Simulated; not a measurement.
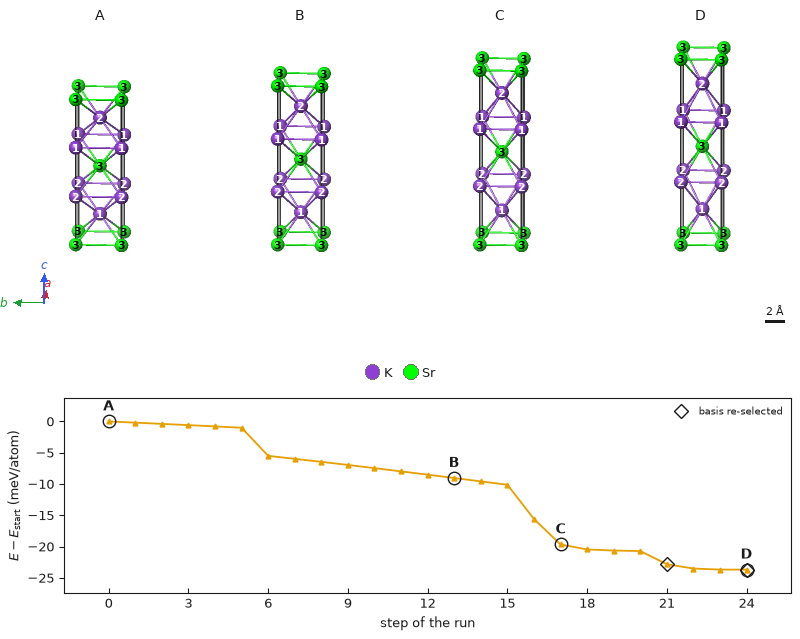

Frames of a relaxation of crystalline K2Sr (built on the MoSi2 (C11b)_139 type), marked on the history of the run. A ball-and-stick model of the conventional cell (2 times the calculation's cell), seen from a free direction. Lengths and directions refer to the drawn axes.

Case: MoSi2 (C11b) type (I4/mmm, No. 139).

The calculation used an electronic-structure code, DFT PBE, scalar-relativistic, plane waves, PAW. Settings: plane-wave cutoff 420 eV; k-point mesh 14 × 14 × 14; occupations gaussian; smearing width 0.1 eV; no spin polarisation; cell and atoms relaxed; force threshold 0.01 eV/Å; at most 80 steps.

Describe the path.

Answer. The largest moves relative to the cell, 0.14 Å, are those of K1 and K2. K2 goes along +c. Sr stays in place. Cell: a = b 4.917 → 4.361 Å (−11.3 %), c 16.304 → 20.835 Å (+27.8 %). Volume +0.5 %. Some distances before and after: K1–K1 4.917 → 4.361 Å, Sr3–Sr3 4.917 → 4.361 Å, K1–K2 4.374 → 4.795 Å, K1–Sr3 4.432 → 4.570 Å. The space group stays I4/mmm (No. 139). The energy falls by 23.7 meV per atom in 22 accepted moves (24 points after the start). The largest force component goes from 0.012 to 0.0035 eV/Å. The pressure goes from 0.00 to 0.00 GPa. At 2 points the geometry stayed and the basis and grid were re-selected for the new cell (energy shift of 2.1 meV per atom at most each time). The run took 14 min on 1 thread of Arm Neoverse V2, on a shared host, peak memory 0.93 GiB. Energy changes below include the shifts from bases selected anew. From step 0 to 13: K atoms move most (0.05 Å), volume +0.2 %, energy −9.0 meV per atom. From step 13 to 17: K atoms move most (0.05 Å), volume −0.7 %, energy −10.6 meV per atom. From step 17 to 24: K atoms move most (0.03 Å), volume +1.0 %, energy −4.0 meV per atom.
